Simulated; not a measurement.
## ZrC (model cell, started as CsCl type), mode at q = (0, -0.5, -0.5) of 229.2i cm⁻¹, pattern of space group no. 129: energy from the parent against largest atomic shift, fitted and tested on a withheld row

System: ZrC (model cell, started as CsCl type), mode at q = (0, -0.5, -0.5) of 229.2i cm⁻¹, pattern of space group no. 129, 2 Zr and 2 C in the cell. Cell as run: a = 2.871, b = 4.060, c = 4.060 Å, angles 90.0, 90.0, 90.0°, 4 atoms. From the study “ZrC (model cell, started as CsCl type): a soft mode frozen in”.

Method: DFT LDA, scalar-relativistic, plane waves, PAW. Settings shared by all rows: cutoff 420 eV, Methfessel-Paxton occupations, smearing width 0.15 eV. Each path keeps the symmetry of its pattern, so a lower phase may lie along a pattern not tried. The starting cell was built on a prototype and not taken from a measurement, so the phase need not exist.

Results; the value marked ? is withheld:

```
largest atomic shift (Å)  energy from the parent (meV/atom)
                       0                               0.00
                    0.04                              -1.01
                    0.08                              -4.42
                    0.14                             -16.53
                    0.22                             -43.55
                    0.32                             -77.03
                    0.45                             -99.78
                     0.6                                  ?
```

**Question.** Fit the rows given and predict the energy from the parent at largest atomic shift = 0.6 Å.

**Law.** Measured from the parent, where it is zero, the energy is expanded in even powers of the amplitude, as for a mode whose two signs are alike. In symbols, E = c2 u² + c4 u⁴ + c6 u⁶, with energy from the parent in meV/atom.

**Fit.** Least squares on 6 rows gives c2 = -947.496, c4 = 1475.37 and c6 = 3808.47.

```
largest atomic shift (Å)  computed      fit  computed − fit
                    0.04     -1.01   -1.512           0.502
                    0.08     -4.42   -6.003           1.583
                    0.14    -16.53  -17.975           1.445
                    0.22    -43.55  -41.971          -1.579
                    0.32    -77.03  -77.464           0.434
                    0.45    -99.78  -99.744          -0.036
```

The quadratic term is negative, so the parent is unstable along this mode; the fit's minimum lies at u = 0.432 Å, 101 meV/atom down.

**Prediction.** At largest atomic shift = 0.6 Å the law predicts 27.797 meV/atom. The computed value is -64.06 meV/atom, 91.857 below the prediction (330.5 % of it). The row lies beyond the fitted rows, so this is an extrapolation. The miss is 82 times the rms residual of the fit, 1.120.

So the prediction fails: the law follows the fitted rows but not this one.

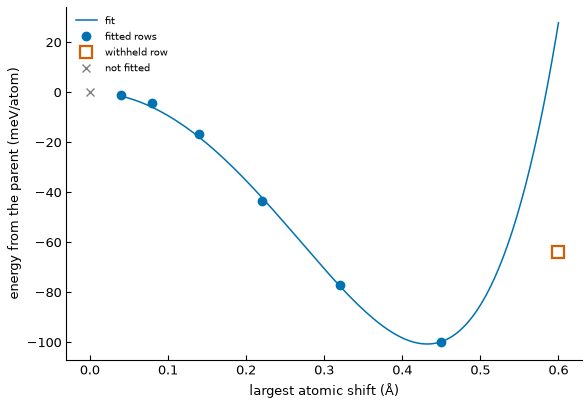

The rows, the fitted law and the withheld row.

Wall times in the study that this comes from, which may hold more runs than are used here (LDA, ZrC, cutoff 420 eV), all on 4 threads of Arm Neoverse V2, shared host:

| run | atoms | k-mesh | q-mesh | runs | wall time |
| --- | --- | --- | --- | --- | --- |
| SCF | 2 | 6×6×6 | – | 1 | 0.24 s |
| cell relaxation | 2 | 8×8×8 | – | 1 | 1.6 s |
| cell relaxation | 2 | 12×12×12 | – | 2 | 1.4 to 1.6 s each |
| DFPT phonons | 2 | 12×12×12 | – | 1 | 3.3 s |
| DFPT phonons | 2 | 12×12×12 | 4×4×4 | 1 | 85 s |
| SCF | 8 | 12×8×4 | – | 8 | 4.1 to 5.8 s each |
| cell relaxation | 8 | 12×8×4 | – | 1 | 78 s |
| cell relaxation | 2 | 14×14×14 | – | 1 | 2 s |
| DFPT phonons | 2 | 14×14×14 | – | 1 | 4.6 s |
| SCF | 4 | 12×10×10 | – | 8 | 1.4 to 2.1 s each |

[Logs are printed without paths, hosts, clocks, repeated set-up lines and the standing remarks that a program may print on its own settings, such as how far it seeks lower states.]

[Hosts, paths, dates, database ids (printed as entryN), source tags and the programs' standing remarks are cut or masked in the printed files.]
